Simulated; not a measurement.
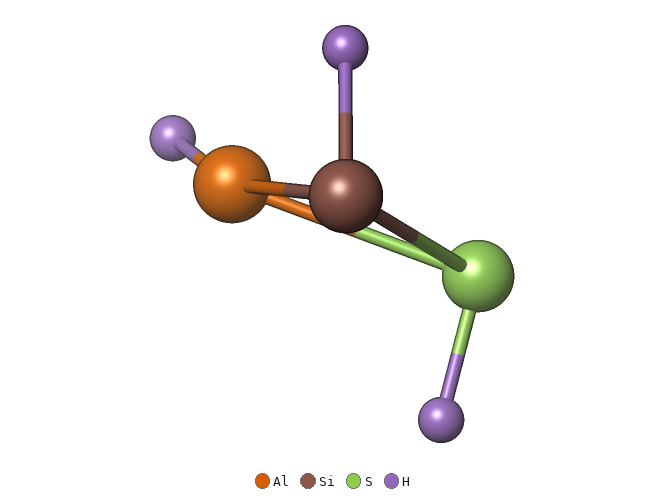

Every bond is drawn as one stick, whatever its order.

Which formula does it have?

Answer. AlH3SSi, 6 atoms: 1 aluminium, 3 hydrogen, 1 sulfur and 1 silicon.

How many sets of symmetry-equivalent atoms are there?

Answer. 6: 1 Al, 1 Si, 1 S, 1 H, 1 H, 1 H.

Give the symmetry (Schoenflies symbol).

Answer. C1.

More results for the same structure follow; atom numbers are the same in all pictures, views and colours differ. The computed structure is the end point of a PBE0-D4/def2-TZVP optimisation. No frequency run is at hand to confirm it as a minimum.

**Shape**

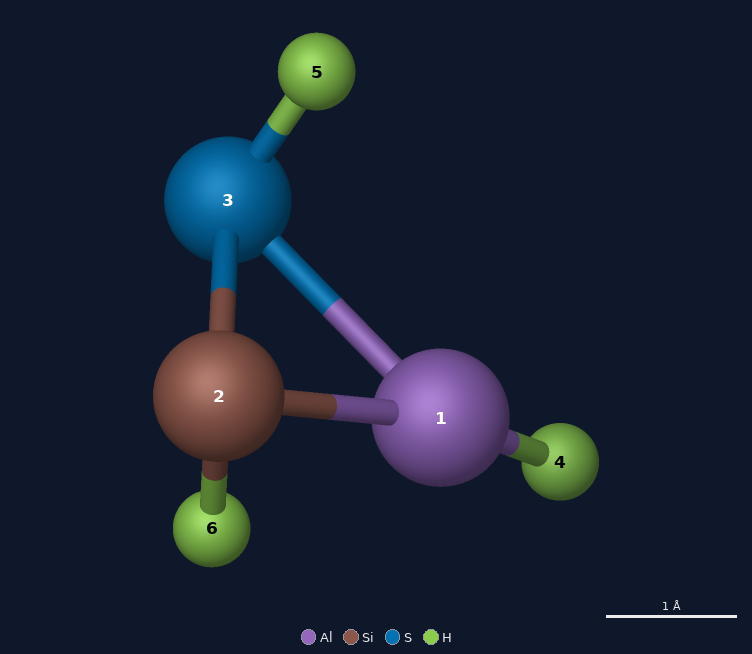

Numbered structure. No frequency run is at hand to confirm it as a minimum.

Describe the coordination of atom 3.

Answer. S3 has 3 neighbours (Al1 at 2.38, Si2 at 2.42, H5 at 1.34 Å); the arrangement is trigonal pyramidal.

What is the geometry at Si2?

Answer. Si2 has 3 neighbours (Al1 at 2.32, S3 at 2.42, H6 at 1.61 Å); the arrangement is trigonal pyramidal.

**Electronic properties**

No frequency run is at hand to confirm it as a minimum. Level of theory: RKS PBE0-D4/def2-TZVPP.

Give the HOMO energy (Kohn–Sham orbital) at this level.

Answer. −5.93 eV.

Estimate the LUMO energy (Kohn–Sham orbital).

Answer. −1.48 eV.

**Dipole moment**

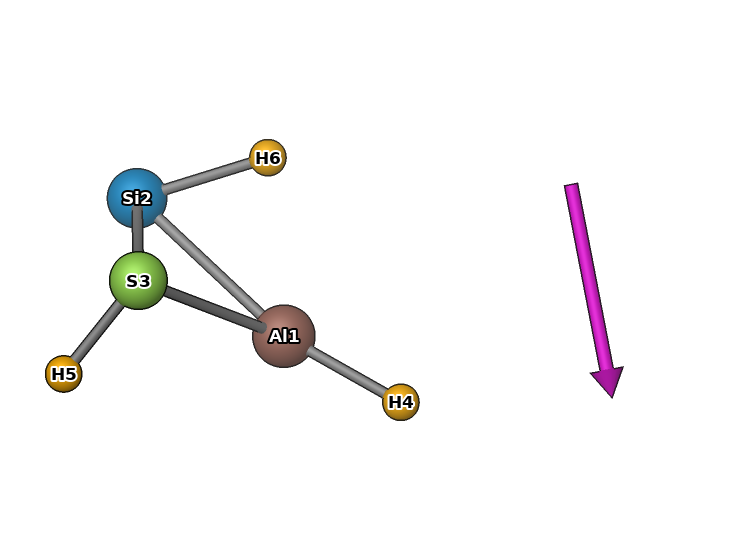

The arrow beside the molecule shows the direction of the dipole moment, from the negative to the positive end (its length means nothing). No frequency run is at hand to confirm it as a minimum. Method: RKS PBE0-D4/def2-TZVP.

Estimate the dipole moment.

Answer. 1.62 D; it points from the side of H6 to the side of H4 (the outermost atoms at the two ends).

**Charges**

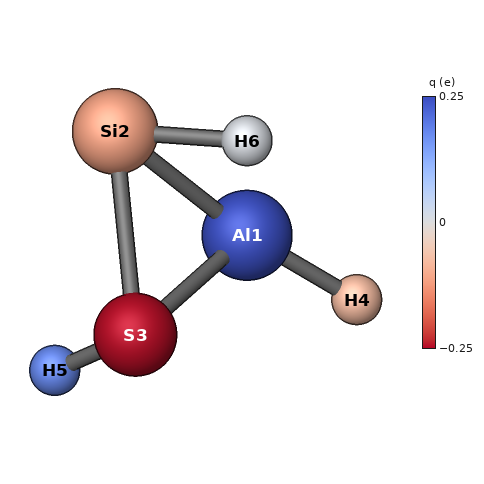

Atoms are coloured by their Mulliken charges. No frequency run is at hand to confirm it as a minimum. Properties computed with RKS PBE0-D4/def2-TZVP.

List the Mulliken charges.

```tsv
atom	value (e)
Al1	0.24
Si2	−0.11
S3	−0.24
H4	−0.07
H5	0.18
H6	0.01
```

Mulliken values depend strongly on the basis set and can even reverse the polarity of a bond.

Wall times with 6 atoms in the input: PBE0-D4/def2-TZVPP, 2.5 s; PBE0-D4/def2-TZVP, 16 s. They ran on 2 threads of Arm Neoverse V2. Launch command: `dft run in.yaml --threads 2 --pin off --events-out ev --progress --plain --max-ram 4352MiB`. Each time covers all that its run computed. The hosts were shared, so the times are rough. The program was a development build.
